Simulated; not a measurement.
# SrTiC2: from a guess to a relaxed structure, part 2 of 2

Aim: relax a trial structure of SrTiC2 and see where it ends.

DFT PBE, scalar-relativistic, plane waves, PAW. Earlier steps stand in the parts before.

## Step 4: Spin check on a coarse mesh

input.yaml

```yaml
crystal:
  lattice:
    - [3.7905335068, 0.0, 0.0]
    - [-1.8952667534, 3.2826983108, 0.0]
    - [0.0, 0.0, 6.0916034692]
  atoms:
    - { symbol: Sr, position: [0.0, 0.0, 0.5] }
    - { symbol: Ti, position: [0.0, 0.0, 0.0], spin: 1.0 }
    - { symbol: C, position: [0.3333333333, 0.6666666667, 0.0] }
    - { symbol: C, position: [0.6666666667, 0.3333333333, 0.0] }
basis:
  ecutwfc: 420
kpoints:
  mp_grid: { grid: [6, 6, 4] }
hamiltonian:
  xc: pbe
scf:
  occupations: { method: gaussian, width: 0.1 }
  lower_state_search: "off"
output:
  forces: true
  stress: true
  eigenvalues: true
  populations: true
magnetization:
  spin_polarized: true
```

Launch:

```
$ dft run input.yaml --threads 1 --pin off --max-ram 2048MiB --backend cpu --events-out ev --progress --plain --runs-dir out
```

What it wrote, shortened:

```text
[...]
SCF converged after 19 iterations
Magnetization: 0.8800 μB (15.4400 up, 14.5600 down)
Absolute magnetization: 0.9098 μB (∫|ρ↑−ρ↓|, with the PAW one-centre terms)
Spin contamination: 0.0355 ħ² per cell (⟨S²⟩ above its minimum at these occupations)
Per-site moments (μB) at R_I (Å): [(0.07844086482469567, 1.2563932155225), (0.39210030340580415, 0.9027420354679255), (0.04235012463700719, 0.9027420354679255), (0.04235012463700722, 0.9027420354679255)]
Free energy (F): -6539.492051 eV
[...]
E sigma→0 (E₀):  -6539.482883 eV
Entropy (-TS):   -0.018335 eV (-4.584 meV/atom)
Fermi energy:    8.701724 eV
[...]
--- Forces (eV/Å), atoms counted from 1 ---
  atom   1  Sr    -0.00000000     0.00000000     0.00000000
  atom   2  Ti     0.00000000     0.00000000     0.00000000
  atom   3  C      0.00000000    -0.00000000     0.00000000
  atom   4  C      0.00000000     0.00000000     0.00000000
[...]
--- Stress (GPa, compression-positive) ---
       -0.286910      -0.000000       0.000000
        0.000000      -0.286910       0.000000
        0.000000       0.000000       0.447469
  P = ⅓ Tr σ = -0.0421 GPa (-0.421 kbar)
--- Band table (eV; the first three rows and the last of 42) ---
  k-point 0 ↑: bands = ["-48.0634", "-27.7888", "-24.6390", "-24.2562", "-24.2562", "-9.8845", "-9.5822", "-9.5822", "-4.0378", "3.8525", "3.9060", "3.9060", "5.0508", "6.0074", "7.9765", "9.6437", "9.6437", "10.9620", "10.9620", "11.0353"]
[...]
--- Löwdin populations: 4 sites ---
  site symbol       q [e]    m [muB]
     0     Sr      8.8455    -0.0111
     1     Ti     11.4663     0.7210
     2      C      4.6075     0.0465
     3      C      4.6075     0.0465
  spilling = 0.015777 (of n_electrons = 30.000000)
```

Wall time 4.6 s (1 thread of Intel Xeon 6975P-C (Granite Rapids), shared host); peak memory 0.4 GiB.

Site by site:

| atom | moment in the atom's sphere (μB) | Löwdin electrons |
| --- | --- | --- |
| Sr1 | 0.08 | 8.85 |
| Ti2 | 0.39 | 11.47 |
| C3 | 0.04 | 4.61 |
| C4 | 0.04 | 4.61 |

The Löwdin counts miss 0.47 of the 30 electrons, which the atomic orbitals do not span, so they are no charges.

The same cell is solved with trial moments on Ti. The largest site moment that stays is 0.39 μB and the cell's total 0.88 μB. The workflow keeps spin only above 0.25 μB on a site, so spin is kept from here on.

## Step 5: Relaxation on the finer mesh

The end of the coarse run is made exact in the group found at a tolerance of 0.06 Å and reduced to its primitive cell.

input.yaml

```yaml
crystal:
  lattice:
    - [3.7905335068, 0.0, 0.0]
    - [-1.8952667534, 3.2826983108, 0.0]
    - [0.0, 0.0, 6.0916034692]
  atoms:
    - { symbol: Sr, position: [0.0, 0.0, 0.5] }
    - { symbol: Ti, position: [0.0, 0.0, 0.0], spin: 0.43 }
    - { symbol: C, position: [0.3333333333, 0.6666666667, 0.0] }
    - { symbol: C, position: [0.6666666667, 0.3333333333, 0.0] }
basis:
  ecutwfc: 420
kpoints:
  mp_grid: { grid: [12, 12, 8] }
hamiltonian:
  xc: pbe
scf:
  occupations: { method: gaussian, width: 0.1 }
output:
  forces: true
  stress: true
  eigenvalues: true
  populations: true
magnetization:
  spin_polarized: true
relax:
  adjacent_minimum: "off"
  f_tol: 0.01
  max_steps: 80
  cell: { stress_tol: 0.05 }
```

Launch:

```
$ dft run input.yaml --threads 1 --pin off --max-ram 2048MiB --backend cpu --events-out ev --progress --plain --runs-dir out
```

What it wrote, shortened:

```text
Warning: RAYON_NUM_THREADS=1 ignored (pool sized by the plan → 1); use --threads N
[...]
[... 5 set-up lines as earlier in the session ...]
[...]
Crystal: 4 atoms, lattice volume = 75.799 Å³
Basis set: ecut = 420 eV, 1473 PW (Γ), exchange–correlation on 54×54×90 points (8 copies of the dense FFT grid, shifted against one another)
Bands: 20, of which v1, the nominal top of the filled ones, is band 15 counted from 1 (14 counted from 0)
[... 1 set-up line as earlier in the session ...]
Space group: P6/mmm (ITA 191), of the structure as read, at distance tolerance 4.2e-5 Å
[...]
--- Relaxed structure (4 steps of the walk, 3 accepted, 1 SCFs on fresh bases) ---
  F+E_penalty+E_count = -6539.49268107 eV   max|allowed force component| = 1.480e-15 eV/Å   (the final SCF, on the basis selected at the relaxed cell)
  cell:  # Å, volume = 77.5522 Å³
    - [3.7749656817601327, -2.299986304063464e-34, 0.0]
    - [-1.8874828408800663, 3.2692161788187177, 0.0]
    - [0.0, 0.0, 6.284016483502516]
  atoms:
    - { symbol: Sr, position: [-8.196745616415153e-35, 2.9334555936124212e-34, 0.5] }
    - { symbol: Ti, position: [1.5514093656376076e-34, 2.9334555936124212e-34, 0.0] }
    - { symbol: C, position: [0.3333333333333333, 0.6666666666666667, 0.0] }
    - { symbol: C, position: [0.6666666666666667, 0.3333333333333333, 0.0] }
--- Löwdin populations: 4 sites ---
  site symbol       q [e]    m [muB]
     0     Sr      8.9244    -0.0280
     1     Ti     11.4650     0.7712
     2      C      4.5815     0.0481
     3      C      4.5815     0.0481
  spilling = 0.014915 (of n_electrons = 30.000000)
```

Run time: 68 s. Hardware: 1 thread of Intel Xeon 6975P-C (Granite Rapids), shared host; peak memory 0.57 GiB.

The steps of the relaxation:

| step | E - E(step 1) (eV/cell) | largest force component (eV/Å) | pressure (GPa) | volume (Å³) |
| --- | --- | --- | --- | --- |
| 1 | 0.0000 | 0.0000 | -0.31 | 75.80 |
| 2 | -0.0080 | 0.0000 | 0.14 | 76.23 |
| 3 | -0.0050 | 0.0000 | -0.27 | 79.04 |
| 4 | -0.0117 | 0.0000 | -0.01 | 77.55 |
| 5 | -0.0136 | 0.0000 | 0.02 | 77.55 |

Step 1 is the start. Step 5 repeats the geometry before it on a plane-wave basis chosen anew for that cell, so its energy need not be comparable with the rows above. Step 3 was tried and not accepted.

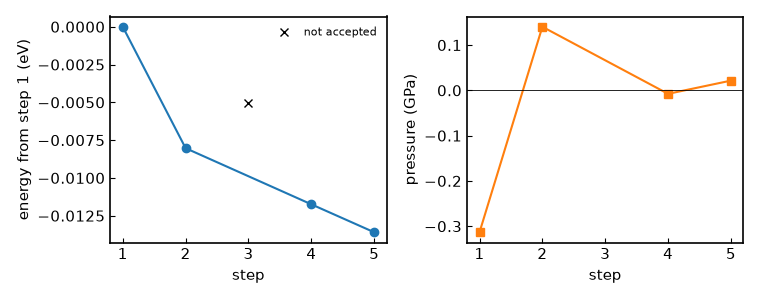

Energy and pressure along the relaxation.

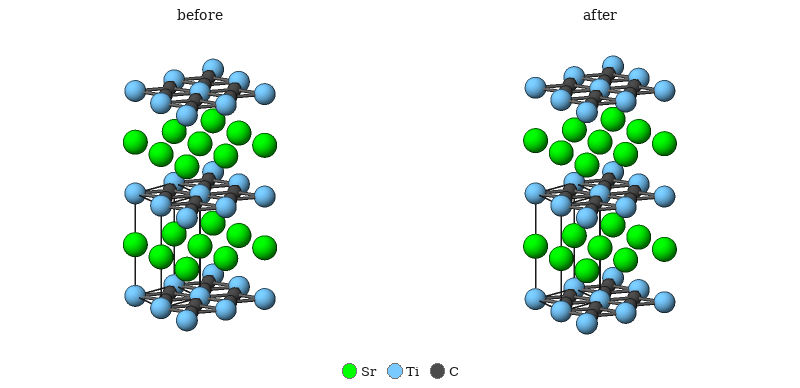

Before and after, at one scale.

|  | before | after | change |
| --- | --- | --- | --- |
| a (Å) | 3.791 | 3.775 | -0.4 % |
| b (Å) | 3.791 | 3.775 | -0.4 % |
| c (Å) | 6.092 | 6.284 | +3.2 % |
| volume (Å³/atom) | 18.95 | 19.39 | +2.3 % |
| shortest distance (Å) | 2.188 | 2.179 | -0.4 % |
| space group (0.01 Å) | P6/mmm | P6/mmm | same |

The run keeps the 24 symmetry operations of the start, so it could not have lowered the symmetry.

Per atom:

| atom | moment in the atom's sphere (μB) | Löwdin electrons |
| --- | --- | --- |
| Sr1 | 0.07 | 8.92 |
| Ti2 | 0.40 | 11.47 |
| C3 | 0.04 | 4.58 |
| C4 | 0.04 | 4.58 |

The Löwdin counts miss 0.45 of the 30 electrons, which the atomic orbitals do not span, so they are no charges.

## Step 6: Changing settings: occupations.method tetrahedron, width left out

input.yaml

```yaml
crystal:
  lattice:
    - [3.7749656818, 0.0, 0.0]
    - [-1.8874828409, 3.2692161788, 0.0]
    - [0.0, 0.0, 6.2840164835]
  atoms:
    - { symbol: Sr, position: [0.0, 0.0, 0.5] }
    - { symbol: Ti, position: [0.0, 0.0, 0.0], spin: 0.43 }
    - { symbol: C, position: [0.3333333333, 0.6666666667, 0.0] }
    - { symbol: C, position: [0.6666666667, 0.3333333333, 0.0] }
basis:
  ecutwfc: 420
kpoints:
  mp_grid: { grid: [12, 12, 8] }
hamiltonian:
  xc: pbe
scf:
  occupations: { method: tetrahedron }
output:
  forces: true
  eigenvalues: true
  stress: true
magnetization:
  spin_polarized: true
```

Launch:

```
$ dft run input.yaml --threads 1 --pin off --max-ram 2048MiB --backend cpu --events-out ev --progress --plain --runs-dir out
```

What it wrote:

```text
Warning: output.forces, output.stress, relax.cell or npt_langevin: where a Kohn–Sham band that disperses or a degenerate level is filled in part under the method tetrahedron, the forces or the stress that this run publishes need not agree with its energy (scf.occupations.method in the input reference, under Limitations); prefer a smearing scheme for the forces or the stress
Warning: RAYON_NUM_THREADS=1 ignored (pool sized by the plan → 1); use --threads N
[... 10 set-up lines as earlier in the session ...]
Crystal: 4 atoms, lattice volume = 77.552 Å³
Basis set: ecut = 420 eV, 1521 PW (Γ), exchange–correlation on 54×54×90 points (8 copies of the dense FFT grid, shifted against one another)
Bands: 20, of which v1, the nominal top of the filled ones, is band 15 counted from 1 (14 counted from 0)
[... 2 set-up lines as earlier in the session ...]
Magnetic group: BNS 191.233 (UNI 1463), of the structure as read, at distance tolerance 4.3e-5 Å
k-points: 95 of 1152
[... 7 set-up lines as earlier in the session ...]
Initial density: superposition of atomic densities (chi_scale 0.1, normalization cell, long waves kept (reshape's long-wave potential 0.25 eV rms))
Starting moments: Σ|m| = 0.43 μB on 1 of 4 sites
[... 2 set-up lines as earlier in the session ...]
SCF iter   1: F=—  HF=-6540.766993 eV  |F-HF|=—  |Δ(HF+E_count)|=         —  Δρ=4.20e-2 (↑4.20e-2 ↓2.72e-2)  dr2=1.37e1  dr2_m=6.86e-2  M=0.255 μB ∫|m|=0.256 μB  β_m=0.30  ethr=3.10e-3  ⟨swp⟩=8.7  Hψ=23549  notcnv=0
preconditioner: auto → Kerker (q_TF=auto, 2.329 Å⁻¹)  [metal: no gap  n_scr=22 (ndim 8)  ℏωp=15.8 eV  f_vac=0.000]
spin=Collinear: Kerker preconditioning applied to the charge; magnetization (m = ρ↑ − ρ↓) channel mixes plain (no charge-response kernel on spin).
SCF iter   2: F=—  HF=-6539.689566 eV  |F-HF|=—  |Δ(HF+E_count)|=    1.08e0  Δρ=1.52e-2 (↑1.52e-2 ↓1.37e-2)  dr2=1.23e0  dr2_m=1.93e-2  M=0.363 μB ∫|m|=0.364 μB  β_m=0.30  ethr=3.10e-3  ⟨swp⟩=3.4  Hψ=9254  notcnv=0  defer=89
SCF iter   3: F=—  HF=-6539.549873 eV  |F-HF|=—  |Δ(HF+E_count)|=   1.40e-1  Δρ=9.80e-3 (↑9.24e-3 ↓9.80e-3)  dr2=3.56e-1  dr2_m=9.48e-3  M=0.378 μB ∫|m|=0.378 μB  β_m=0.30  ethr=3.10e-3  ⟨swp⟩=2.4  Hψ=4602  notcnv=0  defer=88
SCF iter   4: F=—  HF=-6539.464153 eV  |F-HF|=—  |Δ(HF+E_count)|=   8.57e-2  Δρ=4.31e-3 (↑4.31e-3 ↓3.74e-3)  dr2=3.80e-2  dr2_m=4.55e-3  M=0.402 μB ∫|m|=0.402 μB  β_m=1.00  ethr=1.19e-3  ⟨swp⟩=3.0  Hψ=7359  notcnv=0  defer=85
SCF iter   5: F=—  HF=-6539.463686 eV  |F-HF|=—  |Δ(HF+E_count)|=   4.67e-4  Δρ=3.06e-3 (↑3.06e-3 ↓2.01e-3)  dr2=1.22e-2  dr2_m=1.72e-3  M=0.508 μB ∫|m|=0.508 μB  β_m=1.00  ethr=1.27e-4  ⟨swp⟩=3.1  Hψ=7730  notcnv=0  defer=79
SCF iter   6: F=—  HF=-6539.466877 eV  |F-HF|=—  |Δ(HF+E_count)|=   3.19e-3  Δρ=2.06e-3 (↑2.06e-3 ↓1.81e-3)  dr2=3.32e-3  dr2_m=1.57e-3  M=0.592 μB ∫|m|=0.592 μB  β_m=1.00  ethr=4.06e-5  ⟨swp⟩=2.3  Hψ=5367  notcnv=0  defer=79
SCF iter   7: F=—  HF=-6539.470607 eV  |F-HF|=—  |Δ(HF+E_count)|=   3.73e-3  Δρ=1.56e-3 (↑1.31e-3 ↓1.56e-3)  dr2=4.96e-4  dr2_m=1.30e-3  M=0.663 μB ∫|m|=0.663 μB  β_m=1.00  ethr=1.11e-5  ⟨swp⟩=3.0  Hψ=7634  notcnv=0  defer=78
SCF iter   8: F=—  HF=-6539.473560 eV  |F-HF|=—  |Δ(HF+E_count)|=   2.95e-3  Δρ=1.32e-3 (↑1.12e-3 ↓1.32e-3)  dr2=1.81e-4  dr2_m=1.03e-3  M=0.721 μB ∫|m|=0.722 μB  β_m=1.00  ethr=1.65e-6  ⟨swp⟩=3.4  Hψ=8164  notcnv=0  defer=78
SCF iter   9: F=—  HF=-6539.475751 eV  |F-HF|=—  |Δ(HF+E_count)|=   2.19e-3  Δρ=1.11e-3 (↑1.08e-3 ↓1.11e-3)  dr2=1.43e-4  dr2_m=8.27e-4  M=0.773 μB ∫|m|=0.773 μB  β_m=1.00  ethr=6.03e-7  ⟨swp⟩=3.6  Hψ=8494  notcnv=0  defer=78
SCF iter  10: F=—  HF=-6539.477711 eV  |F-HF|=—  |Δ(HF+E_count)|=   1.96e-3  Δρ=9.80e-4 (↑9.63e-4 ↓9.80e-4)  dr2=2.20e-4  dr2_m=6.39e-4  M=0.816 μB ∫|m|=0.819 μB  β_m=1.00  ethr=4.78e-7  ⟨swp⟩=3.7  Hψ=8400  notcnv=0  defer=79
SCF iter  11: F=—  HF=-6539.479382 eV  |F-HF|=—  |Δ(HF+E_count)|=   1.67e-3  Δρ=8.96e-4 (↑8.96e-4 ↓8.60e-4)  dr2=6.44e-4  dr2_m=4.82e-4  M=0.852 μB ∫|m|=0.861 μB  β_m=1.00  ethr=4.78e-7  ⟨swp⟩=3.6  Hψ=8181  notcnv=0  defer=77
SCF iter  12: F=—  HF=-6539.480670 eV  |F-HF|=—  |Δ(HF+E_count)|=   1.29e-3  Δρ=8.99e-4 (↑8.99e-4 ↓7.55e-4)  dr2=6.22e-4  dr2_m=3.84e-4  M=0.885 μB ∫|m|=0.901 μB  β_m=1.00  ethr=4.78e-7  ⟨swp⟩=3.5  Hψ=8353  notcnv=0  defer=77
SCF iter  13: F=—  HF=-6539.481434 eV  |F-HF|=—  |Δ(HF+E_count)|=   7.64e-4  Δρ=6.54e-4 (↑6.54e-4 ↓5.88e-4)  dr2=5.26e-4  dr2_m=2.25e-4  M=0.909 μB ∫|m|=0.934 μB  β_m=1.00  ethr=4.78e-7  ⟨swp⟩=3.4  Hψ=8179  notcnv=0  defer=78
SCF iter  14: F=—  HF=-6539.481983 eV  |F-HF|=—  |Δ(HF+E_count)|=   5.49e-4  Δρ=5.29e-4 (↑5.29e-4 ↓4.79e-4)  dr2=3.81e-4  dr2_m=1.46e-4  M=0.929 μB ∫|m|=0.962 μB  β_m=0.30  ethr=4.78e-7  ⟨swp⟩=3.6  Hψ=7723  notcnv=0  defer=78
Mixer restart at iter 14: flushing history
spin-set hold released at iteration 14 (site moments contracting): the magnetisation degrees of freedom join the quasi-Newton model from the next iteration; the mixer history was flushed
SCF iter  15: F=—  HF=-6539.482440 eV  |F-HF|=—  |Δ(HF+E_count)|=   4.57e-4  Δρ=5.19e-4 (↑5.19e-4 ↓5.16e-4)  dr2=2.07e-4  dr2_m=1.70e-4  M=0.936 μB ∫|m|=0.972 μB  β_m=0.55  ethr=4.78e-7  ⟨swp⟩=2.3  Hψ=5261  notcnv=0  defer=79
SCF iter  16: F=—  HF=-6539.483118 eV  |F-HF|=—  |Δ(HF+E_count)|=   6.79e-4  Δρ=6.45e-4 (↑6.45e-4 ↓3.65e-4)  dr2=2.11e-4  dr2_m=1.61e-4  M=0.967 μB ∫|m|=1.014 μB  β_m=0.76  ethr=4.78e-7  ⟨swp⟩=3.4  Hψ=8211  notcnv=0  defer=79
SCF iter  17: F=—  HF=-6539.483215 eV  |F-HF|=—  |Δ(HF+E_count)|=   9.62e-5  Δρ=4.06e-4 (↑1.77e-4 ↓4.06e-4)  dr2=1.51e-4  dr2_m=4.75e-5  M=0.984 μB ∫|m|=1.040 μB  β_m=0.84  ethr=4.78e-7  ⟨swp⟩=3.3  Hψ=8256  notcnv=0  defer=79
SCF iter  18: F=—  HF=-6539.483100 eV  |F-HF|=—  |Δ(HF+E_count)|=   1.14e-4  Δρ=1.13e-4 (↑1.13e-4 ↓9.33e-5)  dr2=2.16e-6  dr2_m=7.02e-6  M=1.002 μB ∫|m|=1.066 μB  β_m=0.90  ethr=4.78e-7  ⟨swp⟩=3.3  Hψ=7092  notcnv=0  defer=79
SCF iter  19: F=—  HF=-6539.482997 eV  |F-HF|=—  |Δ(HF+E_count)|=   1.03e-4  Δρ=9.88e-5 (↑3.62e-5 ↓9.88e-5)  dr2=1.27e-5  dr2_m=2.76e-6  M=1.013 μB ∫|m|=1.081 μB  β_m=0.90  ethr=7.20e-9  ⟨swp⟩=4.1  Hψ=9446  notcnv=0  defer=80
SCF iter  20: F=—  HF=-6539.482924 eV  |F-HF|=—  |Δ(HF+E_count)|=   7.29e-5  Δρ=5.14e-5 (↑1.49e-5 ↓5.14e-5)  dr2=3.70e-6  dr2_m=6.21e-7  M=1.018 μB ∫|m|=1.088 μB  β_m=0.95  ethr=7.20e-9  ⟨swp⟩=3.6  Hψ=8322  notcnv=0  defer=79
SCF iter  21: F=—  HF=-6539.482885 eV  |F-HF|=—  |Δ(HF+E_count)|=   3.94e-5  Δρ=1.40e-5 (↑8.51e-6 ↓1.40e-5)  dr2=2.67e-7  dr2_m=6.39e-8  M=1.022 μB ∫|m|=1.094 μB  β_m=0.98  ethr=7.20e-9  ⟨swp⟩=3.4  Hψ=8045  notcnv=0  defer=79
iter 22 did not close the SCF: its close was put off for a magnetic moment that had not settled (scf_convergence_deferred on its scf_iter line)
SCF iter  22: F=-6539.482893 eV  HF=-6539.482893 eV  |F-HF|=5.11e-9  |Δ(HF+E_count)|=   7.61e-6  Δρ=2.59e-6 (↑2.08e-6 ↓2.59e-6)  dr2=5.67e-9  dr2_m=3.27e-9  M=1.020 μB ∫|m|=1.092 μB  β_m=0.99  ethr=3.33e-10  ⟨swp⟩=4.6  Hψ=18138  notcnv=0
iter 23 met the thresholds in force, and the SCF goes on: an eigenvalue changes by 30.97 meV, over its tolerance of 10.00 meV (output.eigenvalues, Limitations)
SCF iter  23: F=-6539.482893 eV  HF=-6539.482893 eV  |F-HF|=3.34e-10  |Δ(HF+E_count)|=   5.71e-7  Δρ=5.08e-7 (↑3.87e-7 ↓5.08e-7)  dr2=6.01e-10  dr2_m=1.02e-10  M=1.020 μB ∫|m|=1.091 μB  β_m=0.99  ethr=1.89e-11  ⟨swp⟩=1.9  Hψ=13880  notcnv=0
iter 24 met the thresholds in force, and the SCF goes on: an eigenvalue changes by 30.97 meV, over its tolerance of 10.00 meV (output.eigenvalues, Limitations)
SCF iter  24: F=-6539.482893 eV  HF=-6539.482893 eV  |F-HF|=9.09e-12  |Δ(HF+E_count)|=   9.83e-8  Δρ=1.33e-7 (↑1.33e-7 ↓1.15e-7)  dr2=2.32e-11  dr2_m=7.65e-12  M=1.020 μB ∫|m|=1.091 μB  β_m=1.00  ethr=2.00e-12  ⟨swp⟩=1.0  Hψ=11536  notcnv=0
SCF iter  25: F=-6539.482893 eV  HF=-6539.482893 eV  |F-HF|=1.82e-12  |Δ(HF+E_count)|=   3.41e-8  Δρ=3.26e-8 (↑3.26e-8 ↓2.76e-8)  dr2=1.70e-12  dr2_m=3.67e-13  M=1.020 μB ∫|m|=1.091 μB  ethr=1.00e-12  ⟨swp⟩=1.0  Hψ=9925  notcnv=0
SCF 1 converged in 25 iterations: F = -6539.482893 eV  dr2 = 1.70e-12
this state was not tested for a lower state beside it, because cold or Methfessel-Paxton smearing, or corrected tetrahedra, fill the levels in a way that the test cannot read (fill_not_monotonic; see scf.lower_state_search)
SCF converged after 25 iterations
an eigenvalue changed by more than its tolerance at an iteration that met the thresholds in force, so the SCF went on 2 times: the last check found none over its tolerance
Magnetization: 1.0204 μB (15.5102 up, 14.4898 down)
Absolute magnetization: 1.0917 μB (∫|ρ↑−ρ↓|, with the PAW one-centre terms)
Spin contamination: 0.0629 ħ² per cell (⟨S²⟩ above its minimum at these occupations)
Per-site moments (μB) at R_I (Å): [(0.07503783297869128, 1.296078399721875), (0.43853550813444836, 0.899034449177321), (0.05849470011828412, 0.8990344491773208), (0.058494700118284094, 0.8990344491773208)]
Free energy (F): -6539.482893 eV
Harris-Foulkes:  -6539.482893 eV  (|F-HF|=1.82e-12)
Internal energy: -6539.482758 eV  (E = F + TS)
E sigma→0 (E₀):  -6539.482893 eV
Entropy (-TS):   -0.000135 eV (-0.034 meV/atom)
Fermi energy:    8.487108 eV
--- Per-component energies (eV) ---
  E_band       = -301.365521
  E_kinetic    = 679.869606
  E_local      = -2309.102427  (includes V_loc(G=0)·N_el)
  E_nonlocal   = 266.888844
  E_hartree    = 840.294569
  E_xc         = -362.659748
  E_vxc        = -397.476507  (∫ρ·V_xc dr)
  E_paw        = -3938.593418  (= ΣΔE_a)
  E_vpaw       = -222.134348  (= ΣTr[D̂ρ^β])
  E_aug_tail   = 0.000140  (compensation charges beyond the density's cutoff)
  E_ewald      = -1716.180324
  E_smearing   = -0.000135  (= −TS)
  E_closure    = -0.000000  (closes the sum)
  Σ components = -6539.482893   (vs F -6539.482893, Δ=0.00e0)
--- Forces (eV/Å), atoms counted from 1 ---
  atom   1  Sr     0.00000000     0.00000000     0.00000000
  atom   2  Ti    -0.00000000    -0.00000000     0.00000000
  atom   3  C      0.00000000    -0.00000000     0.00000000
  atom   4  C      0.00000000     0.00000000     0.00000000
  max |Σ_I F_I| component: 1.48e-16 eV/Å
--- Stress (GPa, compression-positive) ---
        0.053912       0.000000       0.000000
       -0.000000       0.053912       0.000000
        0.000000       0.000000       0.123362
  P = ⅓ Tr σ = 0.0771 GPa (0.771 kbar)
--- Band table (eV; the first three rows and the last of 190) ---
  k-point 0 ↑: bands = ["-48.3070", "-28.0396", "-24.8781", "-24.5028", "-24.5028", "-10.1137", "-9.8239", "-9.8239", "-4.4029", "3.5439", "3.5439", "3.5804", "4.6942", "5.6721", "7.7703", "9.5042", "9.5042", "10.7023", "10.7023", "10.7638"]
  k-point 1 ↑: bands = ["-48.3070", "-28.0399", "-24.8775", "-24.5028", "-24.5028", "-10.1174", "-9.8240", "-9.8240", "-4.3966", "3.5444", "3.5444", "3.5807", "4.4665", "5.9979", "7.8066", "9.5283", "9.5283", "10.6849", "10.6849", "10.7574"]
  k-point 2 ↑: bands = ["-48.3070", "-28.0406", "-24.8760", "-24.5028", "-24.5028", "-10.1263", "-9.8241", "-9.8241", "-4.3815", "3.5456", "3.5456", "3.5814", "4.1334", "6.6018", "7.8930", "9.5909", "9.5909", "10.6383", "10.6383", "10.7432"]
  k-point 94 ↓: bands = ["-47.7978", "-27.9463", "-24.2337", "-24.1091", "-24.1091", "-10.1507", "-10.1507", "-9.9101", "-1.3854", "-1.3854", "3.3372", "6.1683", "6.1683", "8.2510", "8.2510", "10.0286", "10.1111", "10.1111", "10.5805", "10.5947"]
```

Wall time 23 s (1 thread of Intel Xeon 6975P-C (Granite Rapids), shared host); peak memory 0.54 GiB.

| run | ending | energy change | pressure (GPa) | gap (eV) | abs. moment (μB) | force (eV/Å) | cycles | time |
| --- | --- | --- | --- | --- | --- | --- | --- | --- |
| step 5 | converged | 0 | 0.0 | 0.00 | 0.97 | 0.00 | - | 68 s |
| variant | converged | 0.0 meV/atom (σ→0) | 0.1 | 0.00 | 1.09 | 0.00 | 25 | 23 s |

Changing the smearing moves the energy by 0.0 meV/atom (σ→0 values), and the absolute moment goes from 0.97 to 1.09 μB.

## Step 7: Summary of results

This closing draws on all 2 parts. Changes of volume or cell count from the first structure of part 1.

| quantity | value |
| --- | --- |
| symmetry at the end (tolerance 0.05 Å) | space group P6/mmm (No. 191) |
| conventional cell | a = 3.775 Å, b = 3.775 Å, c = 6.284 Å, α = 90.00°, β = 90.00°, γ = 120.00° |
| volume | 19.39 Å³/atom |
| energy over the elements | +1.57 eV/atom |
| gap on the mesh | none (metal) |
| total moment | 0.91 μB/cell |

In words: The space group P6/mmm (No. 191) is kept, and the volume per atom shrinks by 1.7 % from the first guess. The formation energy is positive, so the separate elements lie lower. No finished test with a distortion of lower symmetry is shown, so the end may be a saddle point. Other magnetic orders were not searched.
